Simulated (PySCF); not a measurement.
# GdH6O6 (charge −3): single-point calculation

GdH6O6, charge −3, multiplicity 8, computed with UKS PBE0, Gd def2-SVP with ECP28, O def2-SVP, H def2-SVP; non-relativistic Hamiltonian with a scalar-relativistic core potential; density fitting; C-PCM eps 78.36 (PySCF 2.14.0).

The run did not end well. It belongs to a series of runs on one base structure; here: basis and core treatment small-core/SVP.

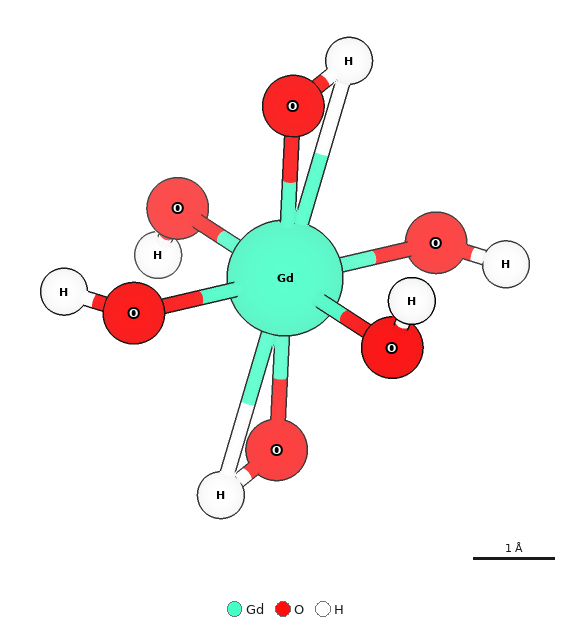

Fig. 1: The input geometry (ball-and-stick view, seen at a tilt). Sticks mark near contacts.

The input
```python
mol = gto.M(atom='''
Gd     0.00000     0.00000     0.00000
O      0.21631    -0.23560     2.31367
H      0.13521     0.60533     2.80027
O     -0.21631     0.23560    -2.31367
H     -0.13521    -0.60533    -2.80027
O      2.31323     0.10089    -0.25720
H      2.87784    -0.05323     0.52177
O     -0.12238     2.31985     0.20655
H      0.70558     2.82540     0.11465
O     -2.31323    -0.10089     0.25720
H     -2.87784     0.05323    -0.52177
O      0.12238    -2.31985    -0.20655
H     -0.70558    -2.82540    -0.11465''',
    basis={'Gd': 'def2-SVP', 'O': 'def2-SVP', 'H': 'def2-SVP'},
    ecp={'Gd': 'def2-SVP'},
    charge=-3, spin=7)
mf = dft.UKS(mol, xc='PBE0')
mf.grids.atom_grid = (75, 302)  # f atoms: at least (60, 302), unpruned
mf = mf.density_fit()  # Gd def2-universal-JKFIT, O def2-universal-JKFIT, H def2-universal-JKFIT
mf = mf.PCM(); mf.with_solvent.method = 'C-PCM'; mf.with_solvent.eps = 78.36
mf.conv_tol = 1e-08; mf.max_cycle = 55
mf.kernel(dm0)
```

The script is an equivalent of the set-up of the self-consistent field. The run itself was carried out by a driver, which started from the orbitals of the step before it where there was one and computed the further properties.

Command:
```bash
OMP_NUM_THREADS=4 python <driver script>
```

What the program printed
```
Solvent Energy = -0.645621086346921
init E= -1245.82441567044
Solvent Energy = -1.16396957751451
cycle= 1 E= -1198.34243397912  delta_E= 47.5  |g|= 11.3  |ddm|= 4.68
Solvent Energy = -4.59240801174598
cycle= 2 E= -1017.43716182378  delta_E=  181  |g|= 18.8  |ddm|=   20
  HOMO = -0.500911486127  LUMO = -0.486863143632  gap/eV = 0.38227
Solvent Energy = -1.64631242192503
cycle= 3 E= -1157.4097244971  delta_E= -140  |g|=   23  |ddm|= 20.9
  HOMO = -0.559652655963  LUMO = -0.546545346807  gap/eV = 0.35667
Solvent Energy = -1.62865770711912
cycle= 4 E= -1129.57843837756  delta_E= 27.8  |g|= 25.3  |ddm|= 2.55
  HOMO = -0.543817551956  LUMO = -0.534083572998  gap/eV = 0.26488
Solvent Energy = -1.6252788873381
cycle= 5 E= -1134.18890697489  delta_E= -4.61  |g|= 26.3  |ddm|= 1.24
  HOMO = -0.543520016909  LUMO = -0.533894811892  gap/eV = 0.26192
Solvent Energy = -1.62536926940795
cycle= 6 E= -1134.23693013319  delta_E= -0.048  |g|= 26.3  |ddm|= 0.0144
  HOMO = -0.541107976549  LUMO = -0.528779901378  gap/eV = 0.33546
Solvent Energy = -1.63634578900797
cycle= 7 E= -1134.74534084849  delta_E= -0.508  |g|= 26.3  |ddm|= 1.39
Solvent Energy = -1.81866919488067
...
cycle= 45 E= -535.879429773852  delta_E= -200  |g|= 10.1  |ddm|=  171
Solvent Energy = -11.1593455487313
cycle= 46 E= -336.202536895438  delta_E=  200  |g|= 53.9  |ddm|=  171
Solvent Energy = -11.1593427909619
cycle= 47 E= -336.251091872641  delta_E= -0.0486  |g|= 53.9  |ddm|= 0.0828
Solvent Energy = -11.1593395277943
cycle= 48 E= -336.136845954758  delta_E= 0.114  |g|=   54  |ddm|= 0.112
Solvent Energy = -11.1592974292844
cycle= 49 E= -336.175942450776  delta_E= -0.0391  |g|= 53.9  |ddm|= 0.114
Solvent Energy = -11.1592728892219
cycle= 50 E= -335.917006506424  delta_E= 0.259  |g|=   54  |ddm|= 0.157
Solvent Energy = -11.159242782123
cycle= 51 E= -335.948616533429  delta_E= -0.0316  |g|=   54  |ddm|= 0.0914
Solvent Energy = -11.1591272968437
cycle= 52 E= -334.792020583914  delta_E= 1.16  |g|= 54.4  |ddm|= 0.544
Solvent Energy = -11.1591667168393
cycle= 53 E= -334.992293284233  delta_E= -0.2  |g|= 54.3  |ddm|= 0.185
Solvent Energy = -11.1593747837414
cycle= 54 E= -332.927139138421  delta_E= 2.07  |g|=   55  |ddm|= 0.881
Solvent Energy = -11.159260679619
cycle= 55 E= -336.114385247684  delta_E= -3.19  |g|=   54  |ddm|= 1.27
```

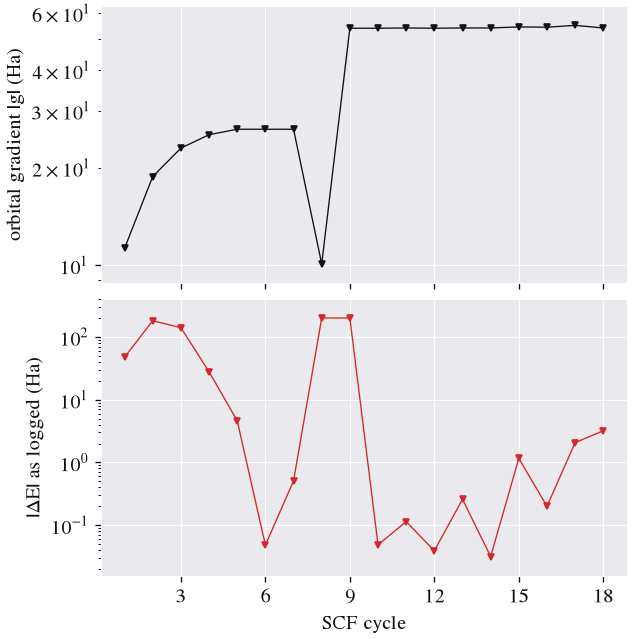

Fig. 2: Convergence of the self-consistent field: orbital gradient |g| and size of the energy change against the SCF cycle. All cycles printed in the log are drawn one after another.

```
SCF not converged.
```

What the run reported

- outcome: not converged
- hardware: 4 threads of Intel Xeon @ 2.50GHz (Skylake/Cascade Lake), 189 GiB of memory available, shared host
- wall time: 15 min (CPU time 61 min)
- peak memory: 2.9 GiB

The run did not converge. Its last values are not results. The SCF reached its limit of 55 cycles.
